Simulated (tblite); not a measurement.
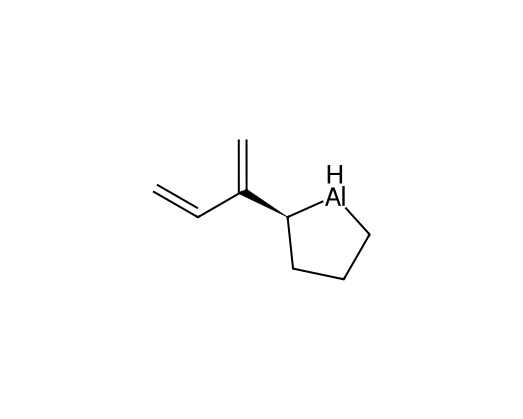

Simulated data, not a measurement (program: tblite).

Skeletal drawing of a molecule.

> Transcribe the drawing into SMILES.

C=CC(=C)[C@@H]1CC[CH2][AlH]1

> Give the formula, hydrogens included.

C8H13Al.

> An optimisation with GFN2-xTB gave a structure of which point group?

C1.

The GFN2-xTB harmonic vibrations run behind this (22 atoms in its input) took 1.1 s of wall time on one thread of Arm Neoverse V1, with a peak memory of 0.18 GiB. The host was shared, so the time is rough.
